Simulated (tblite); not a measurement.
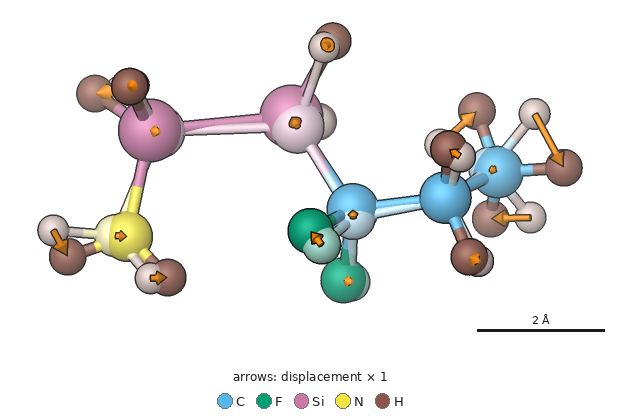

A relaxation of C3H11F2NSi2. The starting structure is drawn faded, the final one solid; orange arrows show the displacements, at their true length. The two geometries are superimposed by the best rigid fit.

A ball-and-stick model, seen from a free direction.

The calculation used GFN2-xTB geometry optimisation, gas phase (tblite). 

Atoms of which element are displaced furthest, and by how much?

Answer. Hydrogen: up to 0.97 Å, against 0.31 Å for fluorine.

What did the optimiser do to the structure, and how much energy did it gain?

Answer. After 114 geometry steps the energy has fallen by 89.4 kJ/mol. The largest move after the best rigid fit is that of an H atom, 0.97 Å. Largest moves by element: H 0.97 Å, F 0.31 Å, Si 0.27 Å, N 0.20 Å, C 0.16 Å. Near-neighbour distances that change, for instance: C–Si 1.843 → 1.950 Å, Si–Si 2.218 → 2.311 Å, N–Si 1.780 → 1.718 Å, C–H 1.134 → 1.087 Å. Among the angles between lasting bonds that change: Si–N–H 106.9° → 120.0°, Si–Si–H 107.9° → 119.2°, Si–Si–H 105.9° → 115.1°. Among other motions, groups turn about C–C by about 50°.

The GFN2-xTB geometry optimisation behind this (19 atoms in its input) took 1.6 s of wall time on one thread of Arm Neoverse N1, with a peak memory of 0.18 GiB. The host was shared, so the time is rough.
